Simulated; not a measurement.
## Single-point calculation of MoS

- system: MoS (F-43m, 2 atoms in the cell)
- method: DFT PBE, scalar-relativistic, plane waves, PAW, spin-polarised

The structure was built on a prototype by a generator; it need not be a known phase. It belongs to a series of runs on one base structure; here: large parallel starting moments.

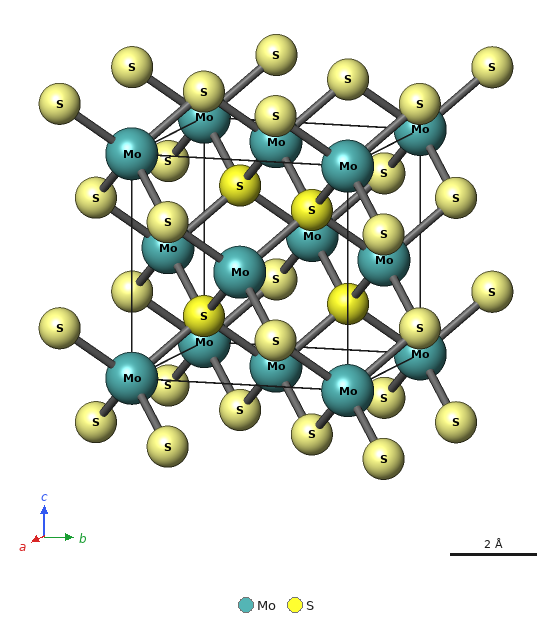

**Figure 1.** The structure (ball-and-stick view of the cell 4 times as large as that of the calculation, set on its symmetry axes, seen slightly off an axis; neighbours outside the cell are drawn fainter). Near neighbours in the crystal (not all of them lie inside the picture): Mo has 4 S at 2.31 Å; S has 4 Mo at 2.31 Å.

Input:
```yaml
crystal:
  lattice:
    - [0.0, 2.6672146122, 2.6672146122]
    - [2.6672146122, 0.0, 2.6672146122]
    - [2.6672146122, 2.6672146122, 0.0]
  atoms:
    - { symbol: Mo, position: [0.0, 0.0, 0.0], spin: 3.5 }
    - { symbol: S, position: [0.25, 0.25, 0.25] }
basis:
  ecutwfc: 420
kpoints:
  mp_grid: { grid: [14, 14, 14] }
hamiltonian:
  xc: pbe
scf:
  occupations: { method: gaussian, width: 0.1 }
  lower_state_search: "off"
output:
  forces: true
  stress: true
  eigenvalues: true
  populations: true
magnetization:
  spin_polarized: true
```

Run as:
```bash
dft run input.yaml --threads 1 --pin off --max-ram 2560MiB --backend cpu --events-out ev --progress --plain --runs-dir out
```

Log:
```
Engine: dft, x86_64-unknown-linux-gnu
Pseudopotentials: kind: paw
Pseudopotential: Mo, paw, valence charge 14, recommended cutoff 420 eV (normal), Mo.paw
Pseudopotential: S, paw, valence charge 6, recommended cutoff 420 eV (normal), S.paw
Functional definition: PBE
  parameter kappa = 0.804
  parameter beta = 0.06672455060314922
  exchange = pbe_x(kappa = kappa, mu = beta*pi^2/3)
  correlation = pbe_c(beta = beta)
Crystal: 2 atoms, lattice volume = 37.949 Å³
Basis set: ecut = 420 eV, 725 PW (Γ), exchange–correlation on 54×54×54 points (8 copies of the dense FFT grid, shifted against one another)
Bands: 16, of which v1, the nominal top of the filled ones, is band 10 counted from 1 (9 counted from 0)
Symmetry: 24 space group operations
Space group: F-43m (ITA 216), of the structure as read, at distance tolerance 3.4e-5 Å
Magnetic group: BNS 216.74 (UNI 1576), of the structure as read, at distance tolerance 3.4e-5 Å
k-points: 104 of 2744 (time reversal used)
Non-local potential: Mo, projectors of the file, l = 0: 3, l = 1: 2, l = 2: 2, l = 3: 1
Non-local potential: S, projectors of the file, l = 0: 2, l = 1: 2, l = 2: 2
PAW form: soft (Blöchl's): semilocal exchange-correlation on the pseudo side does not see the compensation charge
PAW one-centre angular grid: Mo, 590 points (default); XC on 64 Gauss nodes
PAW one-centre angular grid: S, 110 points (default); XC on 64 Gauss nodes
Initial density: superposition of atomic densities (chi_scale 0.1, normalization cell)
Starting moments: Σ|m| = 3.5 μB on 1 of 2 sites
Initial wavefunctions: pseudopotential atomic-orbital guess
Functional: x = pbe(κ = 0.804, μ = 0.2195149727645171), c = pbe(β = 0.06672455060314922)
SCF iter   1: F=—  HF=-5858.149443 eV  |F-HF|=—  |Δ(HF+E_count)|=         —  Δρ=7.47e-2 (↑7.47e-2 ↓3.68e-2)  dr2=2.78e0  dr2_m=7.64e-1  M=1.595 μB ∫|m|=1.695 μB  β_m=0.30  ethr=3.10e-3  ⟨swp⟩=5.2  Hψ=18646  notcnv=0
preconditioner: auto → Kerker (q_TF=auto, 2.452 Å⁻¹)  [metal: Δε(μ)=0.022 eV  Ē_g=10.624 eV  σ=0.100 eV  W_gap=0.12  n_scr=14 (ndim 8)  ℏωp=20.9 eV  f_vac=0.000  D(μ)=1.43/eV (n_scr^D=14)]
spin=Collinear: Kerker preconditioning applied to the charge; magnetization (m = ρ↑ − ρ↓) channel mixes plain (no charge-response kernel on spin).
SCF iter   2: F=—  HF=-5857.666276 eV  |F-HF|=—  |Δ(HF+E_count)|=   4.83e-1  Δρ=5.92e-2 (↑5.92e-2 ↓3.71e-2)  dr2=9.20e-1  dr2_m=6.82e-1  M=1.607 μB ∫|m|=1.736 μB  β_m=0.30  ethr=3.10e-3  ⟨swp⟩=2.0  Hψ=5922  notcnv=0  defer=304
Mixer restart at iter 2: flushing history
spin-set hold released at iteration 2 (the charge has settled, or the pull on large starting moments outlasts its swing): the magnetisation degrees of freedom join the quasi-Newton model from the next iteration; the mixer history was flushed
SCF iter   3: F=—  HF=-5857.737611 eV  |F-HF|=—  |Δ(HF+E_count)|=   7.13e-2  Δρ=4.15e-2 (↑4.15e-2 ↓2.93e-2)  dr2=3.19e-1  dr2_m=3.76e-1  M=1.525 μB ∫|m|=1.639 μB  β_m=0.63  ethr=3.10e-3  ⟨swp⟩=2.0  Hψ=3926  notcnv=0  defer=304
SCF iter   4: F=—  HF=-5857.977163 eV  |F-HF|=—  |Δ(HF+E_count)|=   2.40e-1  Δρ=1.01e-2 (↑9.37e-3 ↓1.01e-2)  dr2=1.09e-2  dr2_m=2.97e-2  M=1.189 μB ∫|m|=1.267 μB  β_m=0.81  ethr=1.60e-3  ⟨swp⟩=2.2  Hψ=5759  notcnv=0  defer=323
SCF iter   5: F=—  HF=-5858.018024 eV  |F-HF|=—  |Δ(HF+E_count)|=   4.09e-2  Δρ=4.31e-3 (↑4.31e-3 ↓3.87e-3)  dr2=8.77e-4  dr2_m=5.53e-3  M=0.888 μB ∫|m|=0.943 μB  β_m=0.91  ethr=5.44e-5  ⟨swp⟩=2.1  Hψ=5022  notcnv=0  defer=323
SCF iter   6: F=—  HF=-5858.034443 eV  |F-HF|=—  |Δ(HF+E_count)|=   1.64e-2  Δρ=3.61e-3 (↑3.61e-3 ↓3.56e-3)  dr2=2.30e-4  dr2_m=4.38e-3  M=0.615 μB ∫|m|=0.657 μB  β_m=0.95  ethr=4.39e-6  ⟨swp⟩=2.4  Hψ=5384  notcnv=0  defer=323
SCF iter   7: F=—  HF=-5858.054800 eV  |F-HF|=—  |Δ(HF+E_count)|=   2.04e-2  Δρ=2.79e-3 (↑2.79e-3 ↓2.47e-3)  dr2=3.33e-4  dr2_m=2.36e-3  M=0.255 μB ∫|m|=0.281 μB  β_m=0.39  ethr=1.15e-6  ⟨swp⟩=3.6  Hψ=7593  notcnv=0  defer=321
SCF iter   8: F=—  HF=-5858.062559 eV  |F-HF|=—  |Δ(HF+E_count)|=   7.76e-3  Δρ=8.50e-4 (↑6.49e-4 ↓8.50e-4)  dr2=1.46e-4  dr2_m=1.49e-4  M=0.039 μB ∫|m|=0.051 μB  β_m=0.85  ethr=1.15e-6  ⟨swp⟩=3.7  Hψ=9036  notcnv=0  defer=278
SCF iter   9: F=—  HF=-5858.062826 eV  |F-HF|=—  |Δ(HF+E_count)|=   2.67e-4  Δρ=4.73e-4 (↑4.44e-4 ↓4.73e-4)  dr2=2.46e-5  dr2_m=6.84e-5  M=-0.034 μB ∫|m|=0.036 μB  β_m=0.93  ethr=7.31e-7  ⟨swp⟩=2.7  Hψ=5990  notcnv=0  defer=271
SCF iter  10: F=—  HF=-5858.062624 eV  |F-HF|=—  |Δ(HF+E_count)|=   2.02e-4  Δρ=6.87e-4 (↑5.87e-4 ↓6.87e-4)  dr2=1.78e-5  dr2_m=1.38e-4  M=0.051 μB ∫|m|=0.057 μB  β_m=0.93  ethr=1.23e-7  ⟨swp⟩=4.0  Hψ=7491  notcnv=0  defer=271
SCF iter  11: F=—  HF=-5858.062946 eV  |F-HF|=—  |Δ(HF+E_count)|=   3.22e-4  Δρ=2.13e-4 (↑1.88e-4 ↓2.13e-4)  dr2=1.43e-6  dr2_m=1.38e-5  M=0.016 μB ∫|m|=0.018 μB  β_m=0.96  ethr=8.88e-8  ⟨swp⟩=3.2  Hψ=6047  notcnv=0  defer=271
SCF iter  12: F=—  HF=-5858.062982 eV  |F-HF|=—  |Δ(HF+E_count)|=   3.61e-5  Δρ=5.02e-6 (↑5.02e-6 ↓2.87e-6)  dr2=9.94e-9  dr2_m=3.08e-9  M=0.000 μB ∫|m|=0.000 μB  β_m=0.98  ethr=7.15e-9  ⟨swp⟩=3.2  Hψ=6514  notcnv=0  defer=271
iter 13 did not close the SCF: its close was put off for a magnetic moment that had not settled (scf_convergence_deferred on its scf_iter line)
SCF iter  13: F=-5858.062982 eV  HF=-5858.062982 eV  |F-HF|=6.77e-10  |Δ(HF+E_count)|=   1.62e-8  Δρ=9.37e-7 (↑9.37e-7 ↓7.70e-7)  dr2=1.00e-9  dr2_m=8.01e-11  M=0.000 μB ∫|m|=0.000 μB  β_m=0.99  ethr=4.97e-11  ⟨swp⟩=7.6  Hψ=14688  notcnv=0
iter 14 did not close the SCF: its close was put off for a magnetic moment that had not settled (scf_convergence_deferred on its scf_iter line)
SCF iter  14: F=-5858.062982 eV  HF=-5858.062982 eV  |F-HF|=4.85e-10  |Δ(HF+E_count)|=  6.53e-10  Δρ=1.47e-6 (↑1.30e-6 ↓1.47e-6)  dr2=2.30e-10  dr2_m=6.36e-10  M=0.000 μB ∫|m|=0.000 μB  β_m=1.00  ethr=5.02e-12  ⟨swp⟩=1.4  Hψ=9236  notcnv=0
SCF iter  15: F=-5858.062982 eV  HF=-5858.062982 eV  |F-HF|=5.46e-12  |Δ(HF+E_count)|=   1.64e-9  Δρ=8.21e-8 (↑6.83e-8 ↓8.21e-8)  dr2=2.15e-12  dr2_m=1.51e-12  M=-0.000 μB ∫|m|=0.000 μB  ethr=1.15e-12  ⟨swp⟩=1.0  Hψ=9786  notcnv=0
WARN: the starting moments were not kept: the SCF closed with an absolute magnetisation of 5.1e-6 μB, where they sum to 3.5 μB in size (1 site). That is at most 0.1 of that sum. Measured as dr2_m measures the in/out step, that magnetisation stands 5.9e-12 eV from none, at or under the dr2_threshold of 1.0e-7 eV: it is no larger than a step whose dr2_m would equal this threshold. The system may hold no moment; this SCF shows only that its start led to no more than that. To try another start: raise the starting moments (crystal.atoms[].spin, magnetization.per_species, magnetization.initial_magnetization, or on a non-collinear deck that types none of these the spinor_matrix: blocks that start its atoms; where the total moment is fixed, keep their sum and leave initial_magnetization as it is; typed ones take the place of any that the run laid by itself, positive ones on a crystal's lanthanoids without a Hubbard term where scf.initial_density.shell_occupations: [] is typed) or, if the notice of its spin-set hold's release reads "site moments contracting" or "site moments show no strong build", lengthen the hold (scf.mixing.spin_hold: { on: { confirm: 4 } }). Each may lead to a state that holds a moment. A second SCF, from the converged charge density, with the starting moments and any scf.initial_density.shell_occupations laid on it anew, would have followed, and was not run: the deck does not ask for one (magnetization.retry_lost_moments is false, the default). To let it run, set magnetization.retry_lost_moments: true and run the deck again, where that key's refused combinations let it; where memory then withholds it, that run's warning says so.
SCF 1 converged in 15 iterations: F = -5858.062982 eV  dr2 = 2.15e-12
  greatest PAW one-centre occupation: 0.998 electrons in one spin orbital (limit 2), on the Mo atom at site 0 (counted from 0), in its partial waves of l = 0
```

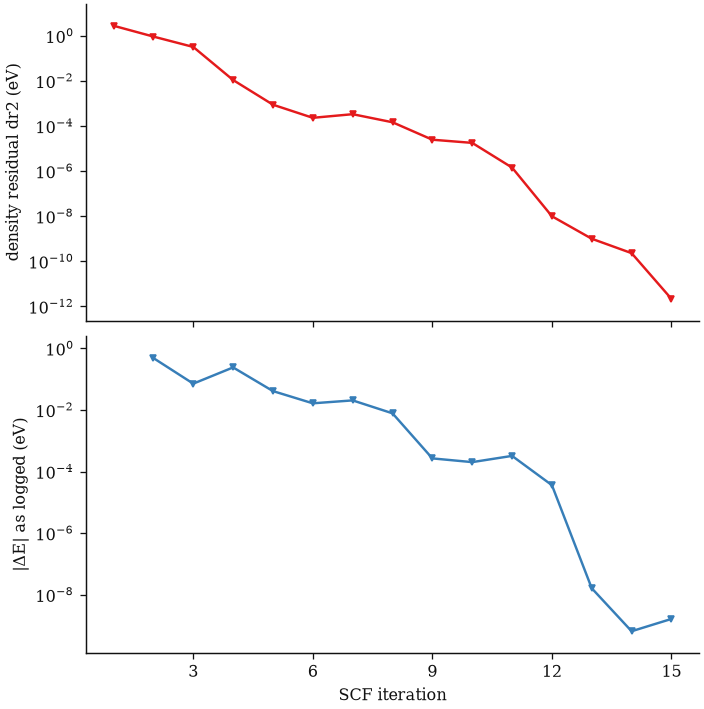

**Figure 2.** Convergence of the self-consistent field: density residual dr2 and size of the energy change against the SCF iteration. The residual falls almost steadily, with no more than small rises.

```
SCF converged after 15 iterations
Magnetization: -0.0000 μB (10.0000 up, 10.0000 down)
Absolute magnetization: 0.0000 μB (∫|ρ↑−ρ↓|, with the PAW one-centre terms)
Spin contamination: 0.0000 ħ² per cell (⟨S²⟩ above its minimum at these occupations)
Per-site moments (μB) at R_I (Å): [(-3.0040040680736875e-6, 0.9528236897479824), (1.9044912024981813e-7, 0.9528236897479824)]
Free energy (F): -5858.062982 eV
Harris-Foulkes:  -5858.062982 eV  (|F-HF|=5.46e-12)
Internal energy: -5858.052982 eV  (E = F + TS)
E sigma→0 (E₀):  -5858.057982 eV
Entropy (-TS):   -0.010000 eV (-5.000 meV/atom)
Fermi energy:    12.224239 eV
--- Per-component energies (eV) ---
  E_band       = -152.203949
  E_kinetic    = 552.682700
  E_local      = -1355.044384  (includes V_loc(G=0)·N_el)
  E_nonlocal   = 173.132869
  E_hartree    = 471.897924
  E_xc         = -280.559094
  E_vxc        = -316.487114  (∫ρ·V_xc dr)
  E_paw        = -3802.677350  (= ΣΔE_a)
  E_vpaw       = -150.283920  (= ΣTr[D̂ρ^β])
  E_aug_tail   = 0.000042  (compensation charges beyond the density's cutoff)
  E_ewald      = -1617.485688
  E_smearing   = -0.010000  (= −TS)
  E_closure    = 0.000000  (closes the sum)
  Σ components = -5858.062982   (vs F -5858.062982, Δ=0.00e0)
--- Forces (eV/Å), atoms counted from 1 ---
  atom   1  Mo     0.00000000    -0.00000000    -0.00000000
  atom   2  S      0.00000000     0.00000000     0.00000000
  max |Σ_I F_I| component: 2.09e-16 eV/Å
--- Stress (GPa, compression-positive) ---
       -0.011723      -0.000000       0.000000
        0.000000      -0.011723      -0.000000
        0.000000      -0.000000      -0.011723
  P = ⅓ Tr σ = -0.0117 GPa (-0.117 kbar)
--- Band table (eV; the first three rows and the last of 208) ---
  k-point 0 ↑: bands = ["-48.6341", "-22.7825", "-22.7825", "-22.7825", "-2.8084", "6.5394", "6.5394", "6.5394", "11.5063", "11.5063", "13.7476", "16.6574", "16.6574", "16.6574", "20.4835", "20.4835"]
  k-point 1 ↑: bands = ["-48.6338", "-22.7880", "-22.7833", "-22.7833", "-2.7692", "6.4826", "6.5668", "6.5668", "11.4791", "11.4791", "13.9313", "16.4794", "16.6597", "16.6597", "20.1990", "20.4938"]
  k-point 2 ↑: bands = ["-48.6329", "-22.8032", "-22.7854", "-22.7854", "-2.6592", "6.3464", "6.6418", "6.6418", "11.4244", "11.4244", "14.3685", "16.0540", "16.6007", "16.6007", "19.5417", "20.5651"]
  k-point 103 ↓: bands = ["-48.6257", "-22.8741", "-22.8385", "-22.8208", "-1.7505", "6.2086", "6.9688", "7.9184", "10.2025", "11.2863", "12.6131", "13.5609", "14.8129", "19.5324", "20.8104", "20.9320"]
--- Löwdin populations: 2 sites ---
  site symbol       q [e]    m [muB]
     0     Mo     13.9553    -0.0000
     1      S      5.8496     0.0000
  spilling = 0.009755 (of n_electrons = 20.000000)
```

File populations.tsv:
```
# site	symbol	l	j	q_up	q_dn
# orbitals = lowdin
# n_electrons = 20.000000
# spilling = 0.009755
0	Mo	0_4S	-	0.986469	0.986469
0	Mo	0_5S	-	0.240925	0.240925
0	Mo	1_4P	-	2.990574	2.990574
0	Mo	2_4D	-	2.759665	2.759670
1	S	0_3S	-	0.790381	0.790381
1	S	1_3P	-	2.134432	2.134432
```

Key numbers:

| quantity | value |
| --- | --- |
| outcome | converged |
| space group (tolerance 0.01 Å) | F-43m (216) |
| electrons treated | 20 |
| free energy | −5858.0630 eV |
| Fermi energy | 12.224 eV |
| gap on the k-point mesh | none (metallic) |
| net moment of the cell | 0.00 μB |
| integrated absolute moment | 0.00 μB |
| pressure | −0.01 GPa |
| largest force (length of the vector) | under 0.001 eV/Å |
| hardware | 1 thread of Intel Xeon @ 2.70GHz, 189 GiB of memory available, shared host |
| wall time | 20 s |
| peak memory | 0.44 GiB |

Remarks:

Warnings of the run: some starting moments were not kept.
